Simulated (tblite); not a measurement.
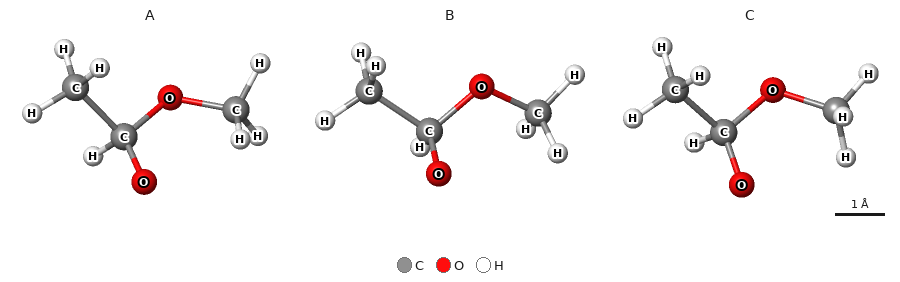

3 geometries from one relaxation of C3H7O2 (multiplicity 2), in shuffled order. The picture is a ball-and-stick view, seen at a tilt.

All numbers below come from tblite 0.8.0, GFN2-xTB geometry optimisation, gas phase. 

Put them in the order of the run, from the start to the converged end.

B, A, C. They are steps 0, 49, 105, at +51.9 kJ/mol, +2.58 kJ/mol relative to the last. An H atom moves most after the best rigid fit: 1.05 Å. By element the largest moves are H 1.05 Å, O 0.78 Å, C 0.36 Å. Near-neighbour distances that change, for instance: C–O 1.317 → 1.275 Å, C–C 1.545 → 1.575 Å, C–O 1.432 → 1.402 Å, C–H 1.114 → 1.086 Å. Bond angles that change, for instance: O–C–H 121.2° → 111.5°, C–C–O 107.1° → 115.0°, O–C–O 110.5° → 117.4°. Among other motions, groups turn about C–O by about 70°. After 105 geometry steps the energy has fallen by 51.9 kJ/mol. Cost: 0.4 s on 1 thread of Arm Neoverse V1, with other jobs on the host.
